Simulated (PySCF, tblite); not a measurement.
# C5H10GeO3: geometry, infrared bands and NMR shifts

Aim: predict the infrared bands and NMR shifts of C5H10GeO3 (`C=CCOC(=O)C[O][GeH3]`).

Programs: tblite 0.8.0 and PySCF 2.14.0, with density-fitted response routines of our own. Each step states its level of theory. These are calculated values for one molecule in the gas phase, unless marked as measured. Atoms count from 0, in the outputs and in this text.

## (1) The molecule as given

19 atoms, charge 0, multiplicity 1; geometry from: force field or distance geometry start.

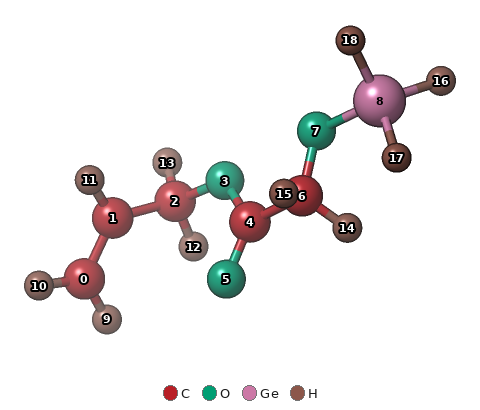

As it starts; carbon red, oxygen teal, germanium pink, hydrogen brown, atoms numbered.

## (2) Relaxing the molecule with GFN2-xTB

Job settings and geometry (Å):

```
{"job": {"kind": "relax", "xc": "GFN2-xTB", "basis": "xTB"}, "charge": 0, "multiplicity": 1}
C      3.597300    -0.723100    -0.103300
C      2.705900     0.134000    -0.639700
C      1.898900     1.061400     0.192200
O      0.519000     0.820900    -0.013500
C     -0.103100    -0.402700     0.283100
O      0.602100    -1.328000     0.727300
C     -1.562000    -0.562100     0.030400
O     -2.024100     0.653400    -0.463200
Ge    -3.779300     0.436200    -0.752500
H      3.757300    -0.783000     0.987800
H      4.127400    -1.356600    -0.806100
H      2.568400     0.153900    -1.701500
H      2.136500     0.891000     1.276200
H      2.138300     2.121800    -0.006200
H     -2.108000    -0.875800     0.943200
H     -1.754600    -1.336600    -0.735100
H     -4.526800     1.501600     0.097300
H     -4.160000    -1.008500    -0.328000
H     -4.042800     0.611500    -2.272400
```

Started as:

```
$ OMP_NUM_THREADS=1 python probes_run.py task.json out
```

The driver reads the jobs from task.json and runs them one after another.

Standard output:

```text
step      E/eV     max force
  0    -812.93225    4.672
  1    -813.17832    4.360
  2    -813.37312    0.789
  3    -813.44866    0.942
  4    -813.54582    0.865
  5    -813.57572    0.393
  6    -813.60699    0.503
  7    -813.62402    0.406
  8    -813.64199    0.238
  9    -813.64794    0.160
 10    -813.65220    0.168
 11    -813.65670    0.209
 12    -813.66332    0.239
 13    -813.67113    0.221
 14    -813.67867    0.178
 15    -813.68401    0.159
 16    -813.68763    0.144
 17    -813.69079    0.126
 18    -813.69356    0.124
 19    -813.69631    0.125
 20    -813.69947    0.126
 21    -813.70303    0.158
 22    -813.70672    0.165
 23    -813.71028    0.123
 24    -813.71349    0.120
 25    -813.71634    0.125
 26    -813.71885    0.112
 27    -813.72104    0.126
 28    -813.72316    0.123
 29    -813.72551    0.134
 30    -813.72820    0.145
 31    -813.73119    0.149
 32    -813.73423    0.104
 33    -813.73694    0.155
 34    -813.73940    0.162
 35    -813.74202    0.146
 36    -813.74492    0.145
 37    -813.74816    0.147
 38    -813.75195    0.189
 39    -813.75620    0.200
 40    -813.76011    0.148
 41    -813.76308    0.112
 42    -813.76499    0.114
 43    -813.76597    0.162
 44    -813.76683    0.147
 45    -813.76821    0.088
 46    -813.76966    0.067
 47    -813.77075    0.073
 48    -813.77177    0.087
 49    -813.77296    0.110
 50    -813.77458    0.147
 51    -813.77736    0.177
 52    -813.78133    0.216
 53    -813.78655    0.186
 54    -813.79187    0.158
 55    -813.79630    0.147
 56    -813.79794    0.296
 57    -813.80223    0.204
 58    -813.80523    0.145
 59    -813.81139    0.133
 60    -813.81382    0.144
 61    -813.81677    0.110
 62    -813.81926    0.088
 63    -813.82177    0.093
 64    -813.82348    0.091
 65    -813.82487    0.096
 66    -813.82613    0.075
 67    -813.82721    0.068
 68    -813.82800    0.056
 69    -813.82851    0.043
 70    -813.82877    0.048
 71    -813.82898    0.053
 72    -813.82920    0.054
 73    -813.82945    0.043
 74    -813.82973    0.049
 75    -813.83002    0.045
 76    -813.83030    0.032
 77    -813.83056    0.033
 78    -813.83077    0.034
 79    -813.83097    0.037
 80    -813.83120    0.043
 81    -813.83149    0.043
 82    -813.83180    0.045
 83    -813.83211    0.046
 84    -813.83241    0.040
 85    -813.83271    0.035
 86    -813.83303    0.040
 87    -813.83333    0.032
 88    -813.83362    0.034
 89    -813.83392    0.040
 90    -813.83419    0.069
 91    -813.83445    0.092
 92    -813.83466    0.055
 93    -813.83486    0.031
 94    -813.83502    0.028
 95    -813.83541    0.043
 96    -813.83584    0.065
 97    -813.83628    0.081
 98    -813.83672    0.078
 99    -813.83733    0.053
100    -813.83808    0.096
101    -813.83880    0.131
102    -813.83984    0.090
103    -813.84070    0.070
104    -813.84179    0.065
105    -813.84240    0.060
106    -813.84345    0.124
107    -813.84476    0.148
108    -813.84649    0.156
109    -813.84963    0.206
110    -813.85234    0.182
111    -813.85836    0.380
112    -813.87022    0.515
113    -813.89553    0.877
114    -813.91087    0.722
115    -813.95218    0.550
116    -813.99779    0.620
117    -814.02265    1.155
118    -814.05794    0.745
119    -814.03697    0.947
120    -814.03701    1.076
121    -814.06131    1.022
122    -814.10436    0.491
123    -814.11226    0.277
124    -814.11923    0.216
125    -814.12601    0.225
126    -814.13420    0.190
127    -814.14141    0.191
128    -814.14504    0.178
129    -814.14845    0.253
130    -814.15229    0.234
131    -814.15705    0.196
132    -814.16365    0.166
133    -814.16938    0.142
134    -814.17301    0.148
135    -814.17445    0.077
136    -814.17513    0.100
137    -814.17575    0.093
138    -814.17613    0.062
139    -814.17645    0.033
140    -814.17681    0.040
141    -814.17722    0.061
142    -814.17794    0.061
143    -814.17876    0.058
144    -814.17957    0.059
145    -814.18033    0.064
146    -814.18126    0.089
147    -814.18240    0.087
148    -814.18374    0.086
149    -814.18492    0.091
150    -814.18619    0.097
151    -814.18774    0.141
152    -814.18988    0.154
153    -814.19166    0.133
154    -814.19285    0.073
155    -814.19342    0.060
156    -814.19396    0.050
157    -814.19452    0.050
158    -814.19499    0.032
159    -814.19520    0.033
160    -814.19538    0.039
161    -814.19557    0.036
162    -814.19579    0.031
163    -814.19599    0.032
164    -814.19616    0.030
165    -814.19631    0.042
166    -814.19646    0.053
167    -814.19663    0.046
168    -814.19677    0.035
169    -814.19691    0.022
170    -814.19700    0.017
171    -814.19708    0.018
172    -814.19714    0.021
173    -814.19721    0.025
174    -814.19727    0.018
175    -814.19733    0.016
176    -814.19739    0.015
177    -814.19745    0.018
178    -814.19753    0.019
179    -814.19762    0.021
180    -814.19770    0.018
181    -814.19778    0.019
182    -814.19787    0.020
183    -814.19799    0.028
184    -814.19809    0.027
185    -814.19821    0.023
186    -814.19832    0.021
187    -814.19844    0.020
188    -814.19853    0.034
189    -814.19861    0.038
190    -814.19867    0.034
191    -814.19874    0.023
192    -814.19880    0.025
193    -814.19889    0.031
194    -814.19897    0.030
195    -814.19907    0.027
196    -814.19920    0.031
197    -814.19937    0.037
198    -814.19956    0.040
199    -814.19975    0.028
200    -814.19983    0.024
201    -814.19987    0.014
202    -814.19990    0.009
```

Step by step: (not every step is listed)

```
step  energy from step 0 (eV)  largest force (eV/Å)
   0                   0.0000                4.6722
   1                  -0.2461                4.3600
   2                  -0.4409                0.7887
   3                  -0.5164                0.9423
   4                  -0.6136                0.8655
   5                  -0.6435                0.3932
   6                  -0.6747                0.5029
   7                  -0.6918                0.4063
   8                  -0.7097                0.2381
  26                  -0.7866                0.1116
  44                  -0.8346                0.1474
  62                  -0.8870                0.0878
  80                  -0.8990                0.0426
  98                  -0.9045                0.0782
 116                  -1.0655                0.6202
 134                  -1.2408                0.1483
 152                  -1.2576                0.1542
 170                  -1.2648                0.0175
 188                  -1.2663                0.0338
 197                  -1.2671                0.0366
 198                  -1.2673                0.0400
 199                  -1.2675                0.0282
 200                  -1.2676                0.0244
 201                  -1.2676                0.0136
 202                  -1.2677                0.0092
```

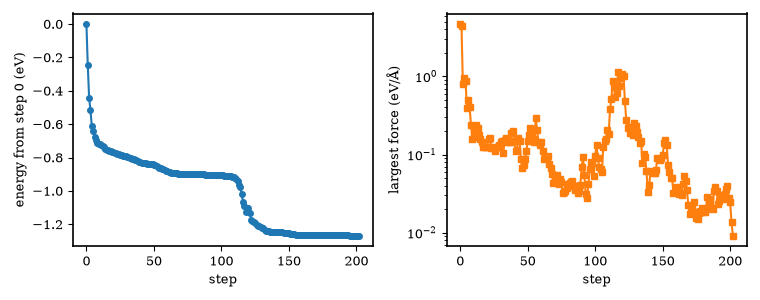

Energy and largest force along the relaxation.

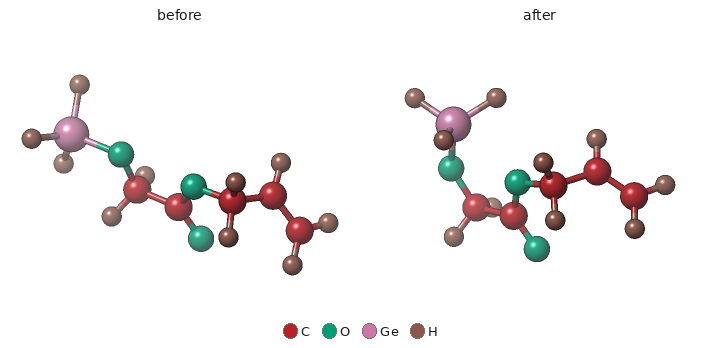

Before and after, at one scale.

Close pairs (by a distance rule), those that changed most:

```
   bond  before (Å)  after (Å)  change (Å)
  O3–C4       1.404      1.332      -0.072
Ge8–H17       1.553      1.495      -0.058
Ge8–H16       1.554      1.503      -0.051
Ge8–H18       1.553      1.503      -0.050
  C4–O5       1.245      1.202      -0.043
 O7–Ge8       1.792      1.757      -0.036
  C0–C1       1.348      1.319      -0.029
 C2–H12       1.123      1.094      -0.028
```

The final coordinates are the input of the step that follows.

## (3) Infrared spectrum with GFN2-xTB

Job settings and geometry (Å):

```
{"job": {"kind": "ir", "xc": "GFN2-xTB", "basis": "xTB"}, "charge": 0, "multiplicity": 1}
C      3.238876    -0.145827    -0.595622
C      2.040944     0.327617    -0.877637
C      1.124333     0.937034     0.138947
O     -0.163898     0.310529     0.102745
C     -0.295057    -0.858694     0.727386
O      0.580153    -1.389504     1.357401
C     -1.680186    -1.445946     0.560698
O     -2.610963    -0.703728    -0.155471
Ge    -2.514695     0.865839    -0.938113
H      3.637763    -0.115715     0.404458
H      3.868847    -0.579199    -1.352878
H      1.636170     0.282210    -1.880024
H      1.540721     0.835403     1.145842
H      0.927477     1.987372    -0.092097
H     -2.066880    -1.638710     1.571334
H     -1.545462    -2.423134     0.074650
H     -2.240461     1.979309     0.033475
H     -3.931761     0.897844    -1.413866
H     -1.555724     0.886550    -2.095197
```

Standard output:

```text
mode    cm-1     km/mol
  1      23.8      0.30
  2      43.2      3.11
  3      49.0      0.89
  4      54.2     12.53
  5     103.8      3.27
  6     115.6      3.65
  7     216.8     16.23
  8     278.8      4.43
  9     295.2      3.54
 10     354.9      0.81
 11     421.7      3.80
 12     459.9     37.12
 13     520.4     68.29
 14     552.8      0.50
 15     570.5    119.88
 16     600.5     26.56
 17     650.4     71.77
 18     696.8     42.97
 19     776.4    226.37
 20     822.2    211.48
 21     842.3    147.62
 22     859.3      9.78
 23     908.0      5.49
 24     920.6      6.01
 25     947.9     15.69
 26     978.7      2.20
 27    1018.2     42.52
 28    1031.0     12.35
 29    1107.8    130.51
 30    1137.7      2.86
 31    1191.4    257.32
 32    1199.1      3.08
 33    1221.6    107.43
 34    1265.2     11.42
 35    1301.0      4.57
 36    1306.7      6.90
 37    1400.3      2.09
 38    1416.1      4.57
 39    1439.5      7.37
 40    1717.0      2.72
 41    1776.0    389.77
 42    1917.4    108.83
 43    1981.8    551.76
 44    2052.5    445.03
 45    2868.4     17.71
 46    2895.3     29.76
 47    2954.5     12.16
 48    2961.7     10.13
 49    3065.4     23.27
 50    3108.6      9.86
 51    3138.1     28.25
```

The strongest bands and the atoms that carry them (share of the mass-weighted mode):

```
cm⁻¹  km/mol                                atoms
 776   226.4         H17 33 %, H16 31 %, H18 30 %
 822   211.5         H16 44 %, H18 37 %, H17 11 %
 842   147.6         H17 51 %, H18 28 %, H16 20 %
1108   130.5            C6 31 %, O7 29 %, C4 16 %
1191   257.3  C4 38 %, C6 20 %, H13 14 %, O7 10 %
1776   389.8                     C4 63 %, O5 36 %
1982   551.8                   H18 49 %, H16 49 %
2052   445.0                             H17 91 %
```

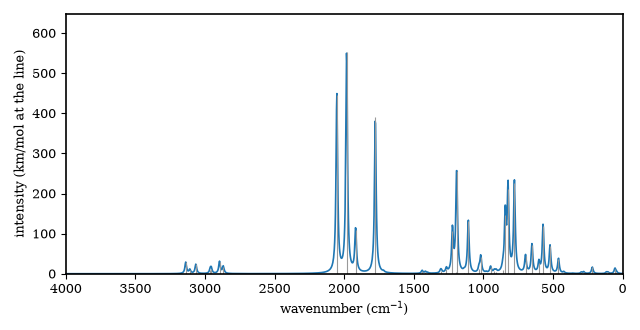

The infrared spectrum from these modes, unscaled. Lines are broadened to a width of 14 cm⁻¹ (Lorentzian).

## (4) Nuclear shieldings: PBE0/pcSseg-1

Settings changed since step 3:

```diff
@@ -1,2 +1,2 @@
-{"job": {"kind": "ir", "xc": "GFN2-xTB", "basis": "xTB"}, "charge": 0, "multiplicity": 1}
+{"job": {"kind": "nmr", "xc": "PBE0", "basis": "pcSseg-1"}, "charge": 0, "multiplicity": 1}
 C      3.238876    -0.145827    -0.595622
```

With the program's defaults for keys left out, this is: GIAO PBE0/pcSseg-1 NMR shielding, non-relativistic, gas phase.

Standard output:

```text
coarse grid: 73576 points
cycle   1  E = -2497.9424032299  dE =  7.787e-01  |g| = 1.377e+00  |ddm| = 3.978e+00
cycle   2  E = -2497.4137684663  dE =  5.286e-01  |g| = 2.159e+00  |ddm| = 2.196e+00
cycle   3  E = -2498.1677118788  dE = -7.539e-01  |g| = 4.150e-01  |ddm| = 1.656e+00
cycle   4  E = -2498.1946528074  dE = -2.694e-02  |g| = 1.435e-01  |ddm| = 3.235e-01
cycle   5  E = -2498.1976556430  dE = -3.003e-03  |g| = 5.035e-02  |ddm| = 1.056e-01
cycle   6  E = -2498.1980589414  dE = -4.033e-04  |g| = 8.730e-03  |ddm| = 3.849e-02
cycle   7  E = -2498.1980703348  dE = -1.139e-05  |g| = 3.252e-03  |ddm| = 8.335e-03
cycle   8  E = -2498.1980721534  dE = -1.819e-06  |g| = 7.655e-04  |ddm| = 2.389e-03
final grid: 156424 points
cycle   9  E = -2498.1980645549  dE =  4.766e-08  |g| = 1.196e-03  |ddm| = 2.482e-03
cycle  10  E = -2498.1980639852  dE =  5.696e-07  |g| = 2.146e-03  |ddm| = 2.063e-03
cycle  11  E = -2498.1980647941  dE = -8.089e-07  |g| = 2.482e-04  |ddm| = 1.412e-03
cycle  12  E = -2498.1980648047  dE = -1.054e-08  |g| = 2.926e-05  |ddm| = 1.707e-04
cycle  13  E = -2498.1980648048  dE = -1.464e-10  |g| = 1.016e-05  |ddm| = 2.854e-05
converged SCF energy = -2498.1980648048

GIAO shielding tensors (ppm)
atom      isotropic    diamagn.    paramagn.     s11        s22        s33       span
  0 C       56.722     253.071    -196.348    -60.043     66.896    163.314    223.357
  1 C       46.638     258.624    -211.986    -70.690     56.146    154.457    225.147
  2 C      119.006     245.956    -126.950     84.221    122.987    149.811     65.590
  3 O      122.564     407.989    -285.425    -44.274    164.019    247.948    292.222
  4 C        9.768     254.120    -244.352    -88.883     47.405     70.783    159.666
  5 O      -92.463     404.620    -497.083   -364.026   -230.570    317.207    681.232
  6 C      117.968     245.000    -127.032     94.391    101.528    157.984     63.593
  7 O      356.447     400.146     -43.699    314.958    335.178    419.205    104.247
  8 Ge    1413.878    2755.857   -1341.979   1305.414   1313.745   1622.476    317.062
  9 H       25.833      30.914      -5.081     21.854     25.556     30.090      8.236
 10 H       25.956      28.430      -2.474     22.787     25.312     29.770      6.983
 11 H       25.645      32.940      -7.295     22.948     24.719     29.267      6.319
 12 H       26.506      32.828      -6.322     23.482     25.619     30.415      6.933
 13 H       27.031      31.270      -4.239     22.507     27.806     30.780      8.272
 14 H       26.952      27.846      -0.894     21.814     26.552     32.490     10.676
 15 H       26.944      28.575      -1.631     22.125     26.397     32.310     10.185
 16 H       26.575      30.176      -3.601     20.321     23.060     36.346     16.025
 17 H       27.023      28.464      -1.441     19.580     22.611     38.879     19.299
 18 H       26.479      30.741      -4.262     19.823     23.236     36.378     16.556
```

Run time: 59 s. Hardware: 1 thread of Arm Neoverse V1, shared host; peak memory 1 GiB.

Shifts follow as δ = σ(reference) − σ, with reference shieldings (ppm) from runs at the same level and on the same kind of geometry: 1H TMS 31.72, 13C TMS 186.9, 17O H2O 336.1, 73Ge GeMe4 1331. The references are single molecules in the gas phase, so shifts against H2O, NH3, PH3, H3PO4 or CFCl3 are not on the usual liquid scales and can be off by tens of ppm. Atoms listed in one row are averaged.

```
        atoms                                          environment  σ (ppm)  δ (ppm)
           C4                                ester carbonyl carbon      9.8    177.2
           C1                                            alkene CH     46.6    140.3
           C0                                 terminal =CH2 carbon     56.7    130.2
           C6                 sp3 CH2 bonded to O, α to a carbonyl    118.0     69.0
           C2                          allylic sp3 CH2 bonded to O    119.0     67.9
          H11                             hydrogen on an alkene CH    25.64     6.07
           H9                   hydrogen on a terminal =CH2 carbon    25.83     5.88
          H10                   hydrogen on a terminal =CH2 carbon    25.96     5.76
H16, H17, H18                  hydrogen on a germanium bonded to O    26.69     5.02
     H12, H13           hydrogen on an allylic sp3 CH2 bonded to O    26.77     4.95
     H14, H15  hydrogen on an sp3 CH2 bonded to O, α to a carbonyl    26.95     4.77
           O5                                ester carbonyl oxygen    -92.5    428.5
           O3                                  ester alkoxy oxygen    122.6    213.5
           O7                               oxygen bonded to C, Ge    356.4    -20.4
          Ge8                           germanium bonded to O, 3 H     1414      -83
```

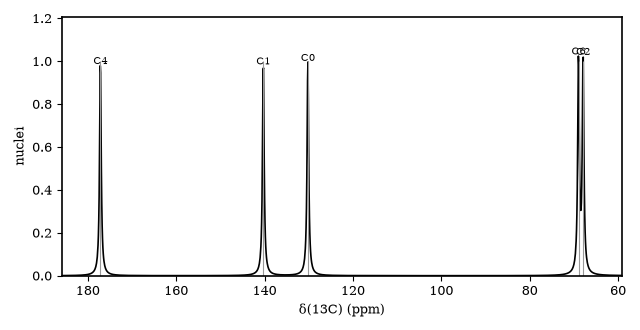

13C lines at the computed shifts, without couplings. Lines are broadened to a width of 0.44 ppm (Lorentzian).

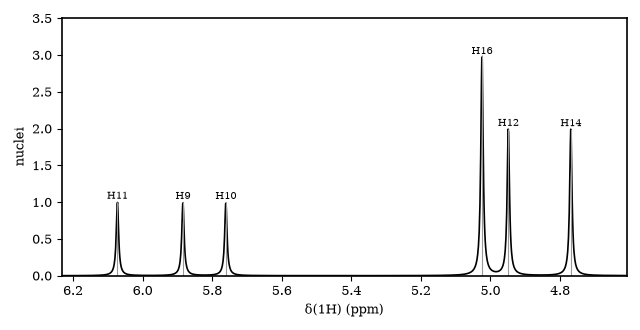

1H lines at the computed shifts, without couplings. Lines are broadened to a width of 0.01 ppm (Lorentzian).

The run also stored atomic charges by several schemes (e):

```
atoms  Mulliken    IAO  Hirshfeld  ESP fit
   C0     -0.11  -0.29      -0.08    -0.46
   C1     -0.29  -0.15      -0.05     0.03
   C2      0.12  -0.07       0.01    -0.27
   O3     -0.53  -0.33      -0.06    -0.09
   C4      0.41   0.50       0.21     0.62
   O5     -0.41  -0.46      -0.26    -0.52
   C6      0.17  -0.10      -0.01    -0.22
   O7     -0.73  -0.62      -0.25    -0.38
  Ge8      0.58   0.74       0.36     0.48
```

Mulliken charges:

C0 -0.11; C1 -0.29; C2 0.12; O3 -0.53; C4 0.41; O5 -0.41; C6 0.17; O7 -0.73; Ge8 0.58; H9 0.12; H10 0.12; H11 0.12; H12 0.13; H13 0.14; H14 0.14; H15 0.14; H16 -0.05; H17 -0.03; H18 -0.05

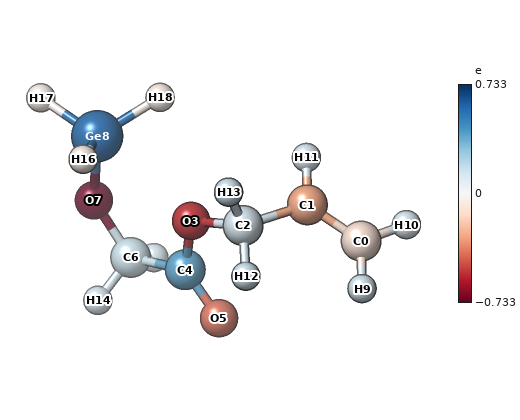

Mulliken charges, as colours on the atoms.

Mayer bond orders: C0–C1 1.98, C1–C2 1.05, C2–O3 0.81, O3–C4 1.05, C4–O5 1.95, C4–C6 0.96, C6–O7 0.94, O7–Ge8 0.78.

## (5) Outcome

```
                                                              quantity                                   value
                             strongest single infrared mode (GFN2-xTB)                   1982 cm⁻¹, 552 km/mol
                                          zero-point energy (GFN2-xTB)                           85.1 kcal/mol
                                13C shifts against TMS (PBE0/pcSseg-1)     177.2, 140.3, 130.2, 69.0, 67.9 ppm
1H shifts against TMS (PBE0/pcSseg-1, means over atoms taken as alike)  6.07, 5.88, 5.76, 5.02, 4.95, 4.77 ppm
                                17O shifts against H2O (PBE0/pcSseg-1)                 428.5, 213.5, -20.4 ppm
                             73Ge shifts against GeMe4 (PBE0/pcSseg-1)                                 -83 ppm
```

What this shows: Relaxing lowered the energy by 1.268 eV in 202 steps; the close pair that moved most is O3–C4, from 1.404 to 1.332 Å. No mode is imaginary among the 51: a minimum at this level. The strongest single mode, at 1982 cm⁻¹, moves mainly H18 and H16. GFN2-xTB is a fitted tight-binding method: band positions and strengths are rough. Its intensities can rank the bands wrongly. C4 (ester carbonyl carbon) lies farthest downfield among carbon, at 177.2 ppm; it is a carbonyl in resonance with an O or N lone pair, the region of acids, esters and amides. H11 (hydrogen on an alkene CH) lies farthest downfield among hydrogen, at 6.07 ppm; olefinic region. At PBE0/pcSseg-1: The largest span, 681 ppm, is at O5, where the paramagnetic term is -497 ppm. Spin-orbit coupling is left out, which matters for shieldings and couplings at and beside the heavy atoms.
